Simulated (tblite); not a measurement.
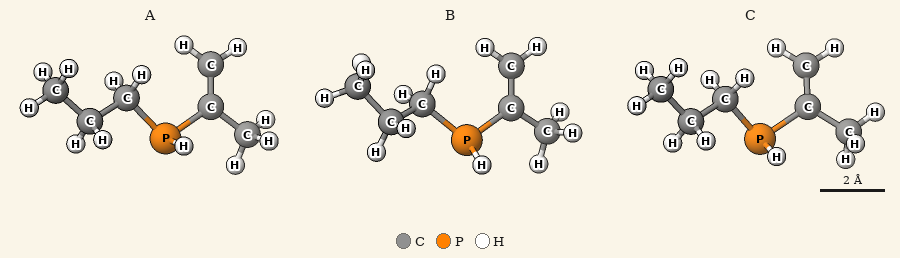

3 geometries from one relaxation of C$_{6}$H$_{13}$P, in shuffled order. A ball-and-stick model, seen at a tilt.

Method: tblite 0.8.0, GFN2-xTB geometry optimisation, gas phase. 

### Order the frames from highest to lowest energy.

B, A, C. They are steps 0, 39, 137, at +1.141 eV, +0.064 eV relative to the last. The energy falls by 1.141 eV in 137 geometry steps. An H atom moves most after the best rigid fit: 1.10 Å. By element the largest moves are H 1.10 Å, C 0.54 Å, P 0.52 Å. Near-neighbour distances that change, for instance: C–H 1.126 → 1.090 Å, H–P 1.437 → 1.404 Å, C–P 1.835 → 1.861 Å, C–C 1.476 → 1.499 Å. Among the angles between lasting bonds that change: C–P–H 114.5° → 95.2°, C–P–H 109.2° → 94.1°, C–P–C 108.4° → 101.1°. Among other motions, groups turn about C–C by about 45°, C–C by about 30°.
